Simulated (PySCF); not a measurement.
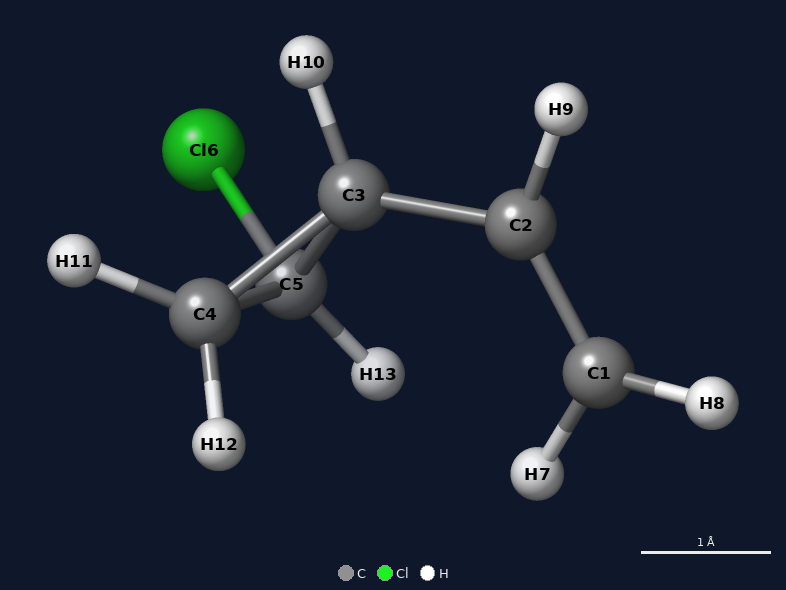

Orthographic view with a scale bar. Geometry: a frame of a GFN2-xTB molecular-dynamics simulation, not a minimum.

Reconstruct the coordinates (Å) as seen: x to the right, y up, z towards the viewer, origin at the mean of the atomic positions.

```xyz
13
C5H7Cl
C    1.69  -0.71   0.76
C    1.08   0.45   0.78
C   -0.22   0.68   0.08
C   -1.38  -0.25   0.05
C   -0.70  -0.01  -1.21
Cl  -1.39   1.03  -2.46
H    1.21  -1.49   0.13
H    2.57  -0.94   1.35
H    1.40   1.35   1.33
H   -0.59   1.71   0.18
H   -2.40   0.17   0.23
H   -1.27  -1.26   0.45
H   -0.03  -0.72  -1.66
```

The PBE0/pcSseg-1 NMR shielding run behind this (13 atoms in its input) took 11 s of wall time on one thread of Arm Neoverse V2, with a peak memory of 0.72 GiB. The host was shared, so the time is rough.
